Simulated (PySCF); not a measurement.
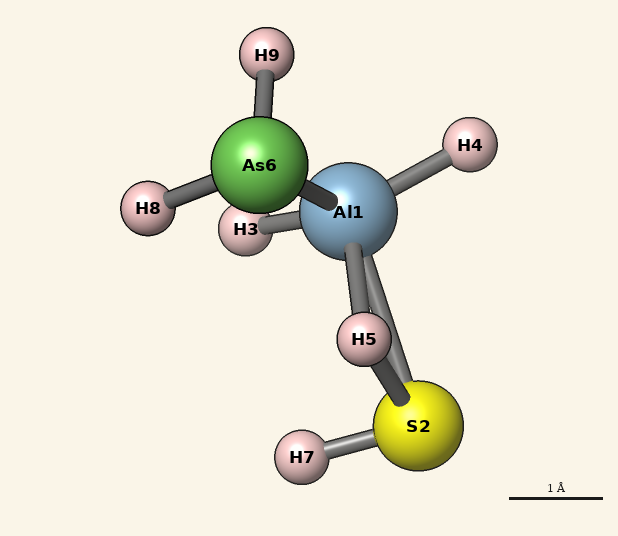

Simulated data, not a measurement (program: PySCF).

The view is orthographic, and the bar gives the scale. Geometry: start.

Write Cartesian coordinates in Å in the frame of the picture: x to the right, y up, z towards the viewer, origin at the mean of the atomic positions.

```xyz
9
AlAsH6S
Al   0.37   0.40  -0.49
S    1.13  -1.92  -0.43
H   -0.73   0.21  -1.59
H    1.69   1.12  -0.91
H    0.55  -0.98   0.69
As  -0.58   0.90   1.74
H   -0.13  -2.25  -0.72
H   -1.79   0.43   0.93
H   -0.51   2.09   0.78
```

A run of the PBE0-D4/def2-SVP calculation behind this (9 atoms in its input) took 97 s on 4 threads of Arm Neoverse V1. The host was shared, so the time is rough.
